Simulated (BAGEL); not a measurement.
# CH3F2Ga (SMILES [CH3][Ga]([F])[F]): HF/3-21G (density fitting with qzvpp-jkfit)

What is the vertical ionisation energy of CH3F2Ga at HF/3-21G (density fitting with qzvpp-jkfit)? 

Program for the calculation: BAGEL 1.2.2.

4 further runs of the same task are left out: 2 that didn't finish, 2 set aside as unsound or not needed.

## (1) Starting point

CH3F2Ga: 7 atoms, total charge 0, spin state singlet. SMILES: `[CH3][Ga]([F])[F]`. The shape is that of a PBE0-D4/def2-TZVP optimisation.

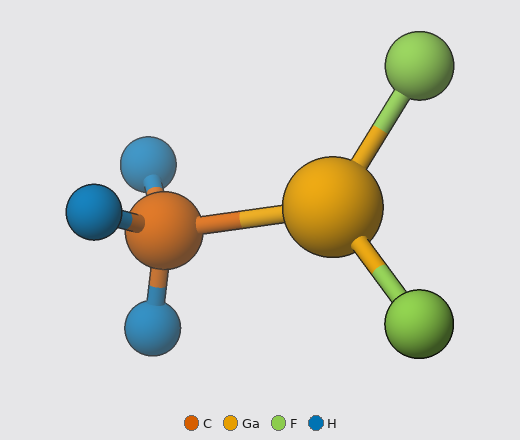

The structure, seen from a chosen angle (carbon orange, gallium amber, fluorine green, hydrogen blue).

## (2) The energy at HF/3-21G (density fitting with qzvpp-jkfit)

Input file input.json:

```json
{ "bagel" : [

{
  "title" : "molecule",
  "basis" : "3-21g",
  "df_basis" : "qzvpp-jkfit",
  "angstrom" : true,
  "geometry" : [
    { "atom" : "C", "xyz" : [   -0.332500,    0.860400,   -0.249800 ] },
    { "atom" : "Ga", "xyz" : [    0.330500,   -0.884100,    0.260900 ] },
    { "atom" : "F", "xyz" : [    1.366200,   -1.190700,    1.634200 ] },
    { "atom" : "F", "xyz" : [   -0.015100,   -2.369900,   -0.590900 ] },
    { "atom" : "H", "xyz" : [   -1.261600,    0.758700,   -0.809400 ] },
    { "atom" : "H", "xyz" : [   -0.494800,    1.471400,    0.637600 ] },
    { "atom" : "H", "xyz" : [    0.407200,    1.354300,   -0.882400 ] }
  ]
},
{
  "title" : "hf"
},
{
  "title" : "print",
  "file" : "orbitals.molden",
  "orbitals" : true
}

]}
```

Started as:

```bash
$ BAGEL_NUM_THREADS=1 BAGEL input.json > input.out
```

The program printed:

```text
* using 1 threads per process

  ===============================================================
  ===============================================================

  *** Geometry ***

  { "atom" : "C", "xyz" : [     -0.628334,      1.625920,     -0.472054 ] },
  { "atom" : "Ga", "xyz" : [      0.624554,     -1.670707,      0.493030 ] },
  { "atom" : "F", "xyz" : [      2.581744,     -2.250097,      3.088190 ] },
  { "atom" : "F", "xyz" : [     -0.028535,     -4.478462,     -1.116639 ] },
  { "atom" : "H", "xyz" : [     -2.384078,      1.433735,     -1.529544 ] },
  { "atom" : "H", "xyz" : [     -0.935036,      2.780543,      1.204889 ] },
  { "atom" : "H", "xyz" : [      0.769496,      2.559256,     -1.667494 ] },

  Number of auxiliary basis functions:      549

  Since a DF basis is specified, we compute 2- and 3-index integrals:
    o Being stored without compression. Storage requirement is 0.013 GB

  Number of basis functions:       55
  Number of electrons      :       58

    * METHOD: MOLECULE                             0.35

  *** RHF ***

  === Nuclear Repulsion ===
   289.1666047598

      * DIIS with orbital gradients will be used.

  === RHF iteration (3-21g) ===
      0      -2150.97004481          0.02937722           0.09
      1      -2151.12136787          0.01734867           0.09
      2      -2151.18357994          0.00122069           0.08
      3      -2151.18439827          0.00045933           0.08
      4      -2151.18447594          0.00011526           0.08
      5      -2151.18448742          0.00002551           0.08
      6      -2151.18448794          0.00000442           0.08
      7      -2151.18448796          0.00000112           0.08
      8      -2151.18448796          0.00000041           0.08
      9      -2151.18448796          0.00000011           0.08
     10      -2151.18448796          0.00000004           0.08
     11      -2151.18448796          0.00000001           0.08
    * SCF iteration converged.

    * Permanent dipole moment:
           (    0.467988,    -1.238018,     0.363342) a.u.

    * METHOD: HF                                   1.20

    * METHOD: PRINT                                0.01

  ===============================================================
```

Run time: 1.8 s. Hardware: 1 thread of Intel Xeon 6975P-C (Granite Rapids), shared host; peak memory 0.11 GiB.

## (3) The doublet cation at the same level

Input file calc.json:

```json
{ "bagel" : [

{
  "title" : "molecule",
  "basis" : "3-21g",
  "df_basis" : "qzvpp-jkfit",
  "angstrom" : "true",
  "geometry" : [
    { "atom" : "C", "xyz" : [   -0.332500,    0.860400,   -0.249800 ] },
    { "atom" : "Ga", "xyz" : [    0.330500,   -0.884100,    0.260900 ] },
    { "atom" : "F", "xyz" : [    1.366200,   -1.190700,    1.634200 ] },
    { "atom" : "F", "xyz" : [   -0.015100,   -2.369900,   -0.590900 ] },
    { "atom" : "H", "xyz" : [   -1.261600,    0.758700,   -0.809400 ] },
    { "atom" : "H", "xyz" : [   -0.494800,    1.471400,    0.637600 ] },
    { "atom" : "H", "xyz" : [    0.407200,    1.354300,   -0.882400 ] }
  ]
},
{ "title" : "uhf", "charge" : 1, "nopen" : 1 },
{ "title" : "print", "file" : "orbitals.molden", "orbitals" : "true" }

]}
```

Started as:

```bash
$ BAGEL_NUM_THREADS=1 BAGEL calc.json > calc.out
```

The program printed:

```text
* using 1 threads per process

  ===============================================================
  ===============================================================

  *** Geometry ***

  { "atom" : "C", "xyz" : [     -0.628334,      1.625920,     -0.472054 ] },
  { "atom" : "Ga", "xyz" : [      0.624554,     -1.670707,      0.493030 ] },
  { "atom" : "F", "xyz" : [      2.581744,     -2.250097,      3.088190 ] },
  { "atom" : "F", "xyz" : [     -0.028535,     -4.478462,     -1.116639 ] },
  { "atom" : "H", "xyz" : [     -2.384078,      1.433735,     -1.529544 ] },
  { "atom" : "H", "xyz" : [     -0.935036,      2.780543,      1.204889 ] },
  { "atom" : "H", "xyz" : [      0.769496,      2.559256,     -1.667494 ] },

  Number of auxiliary basis functions:      549

  Since a DF basis is specified, we compute 2- and 3-index integrals:
    o Being stored without compression. Storage requirement is 0.013 GB

  Number of basis functions:       55
  Number of electrons      :       58

    * METHOD: MOLECULE                             0.34

  *** Open-shell HF ***

  === Nuclear Repulsion ===
   289.1666047598

      * DIIS with orbital gradients will be used.

  === UHF iteration (3-21g) ===
      0      -2150.52173287          0.05697351           0.16
      1      -2150.66183337          0.04341810           0.15
      2      -2150.72013640          0.02879312           0.15
      3      -2150.76401331          0.00117442           0.15
      4      -2150.76458990          0.00046508           0.16
      5      -2150.76469850          0.00017827           0.16
      6      -2150.76473250          0.00009195           0.16
      7      -2150.76474668          0.00005578           0.15
      8      -2150.76475297          0.00002894           0.15
      9      -2150.76475482          0.00001744           0.16
     10      -2150.76475538          0.00000662           0.15
     11      -2150.76475547          0.00000298           0.15
     12      -2150.76475549          0.00000150           0.16
     13      -2150.76475550          0.00000058           0.16
     14      -2150.76475550          0.00000021           0.16
     15      -2150.76475550          0.00000010           0.16
     16      -2150.76475550          0.00000005           0.15
     17      -2150.76475550          0.00000004           0.16
     18      -2150.76475550          0.00000002           0.16
     19      -2150.76475550          0.00000001           0.16
     20      -2150.76475550          0.00000001           0.16
    * SCF iteration converged.

    * S^2 (UHF) is 0.7700

    * Permanent dipole moment:
           (    1.159952,    -3.059840,     0.896802) a.u.

    * METHOD: UHF                                  3.50

    * METHOD: PRINT                                0.01

  ===============================================================
```

It took 4.2 s on 1 thread of Intel Xeon 6975P-C (Granite Rapids), shared host; peak memory 0.11 GiB.

## (4) What came out

At HF/3-21G (density fitting with qzvpp-jkfit):

```
                                          quantity           value
                     singlet CH3F2Ga: total energy  -2151.18449 Eh
                    singlet CH3F2Ga: dipole moment          3.49 D
                      singlet CH3F2Ga: HOMO energy       -12.57 eV
                      singlet CH3F2Ga: LUMO energy         2.22 eV
                    singlet CH3F2Ga: HOMO–LUMO gap        14.79 eV
                      doublet cation: total energy  -2150.76476 Eh
                              doublet cation: ⟨S²⟩           0.770
vertical ionisation energy (to the doublet cation)       11.422 eV
```

**Reading.** Removing an electron at fixed nuclei costs 11.42 eV (263 kcal/mol). The negative HOMO energy of the first species, 12.57 eV, lies 1.15 eV above that difference.
